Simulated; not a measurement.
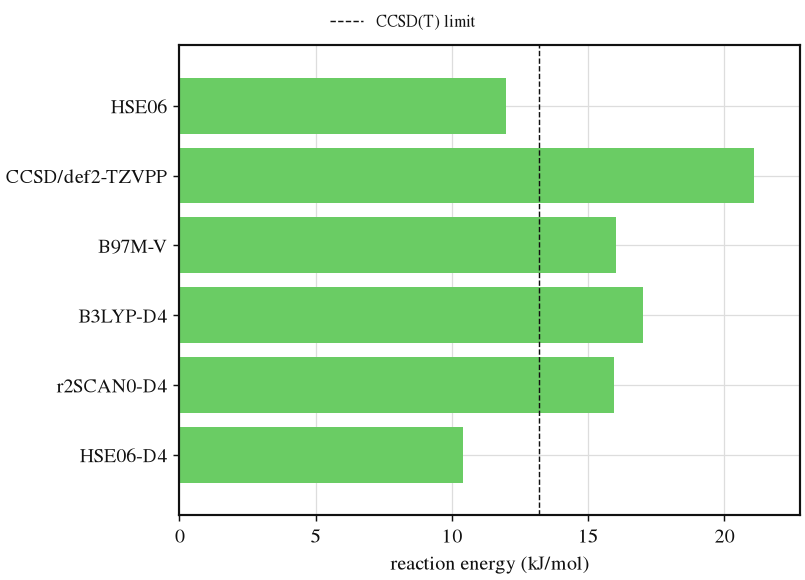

Electronic reaction energy of SiH₂OIF (O[SiH](F)I) + HCl (Cl) → SiHIClF (F[SiH](Cl)I) + H₂O (O) (SMILES in brackets) at several levels (functionals in def2-TZVPP unless a basis is named), isolated molecules at PBE0-D4 triple-zeta geometries, minima by their frequencies, no zero-point or thermal terms. The line is frozen-core CCSD(T) at the basis limit (MP2 extrapolated from triple and quadruple zeta, plus CCSD(T) less MP2 in a smaller set). No dispersion term is added to HSE06. The distance of CCSD/def2-TZVPP to the limit includes basis error. Core potentials past Kr. The limit lies 6.2 kJ/mol from CCSD(T)/def2-TZVPP, so the line itself is uncertain by a part of that.

> Which level comes closest to the line (CCSD(T) limit), and which misses most?

Closest HSE06 (12.0 kJ/mol), against 13.2 kJ/mol; farthest CCSD/def2-TZVPP (21.1 kJ/mol).

> What do zero-point energy and temperature add?

Zero-point change 5.5 kJ/mol; at 298.15 K and 1 bar the CCSD(T) limit plus thermal terms gives an enthalpy of reaction of 19.3 and a free energy of 17.8 kJ/mol (harmonic PBE0-D4 modes, ideal gas).

Caveats: outer-core shells are correlated without core-valence functions, which makes the correlated values less sure; spin-orbit coupling is left out, and with I it can shift these values.
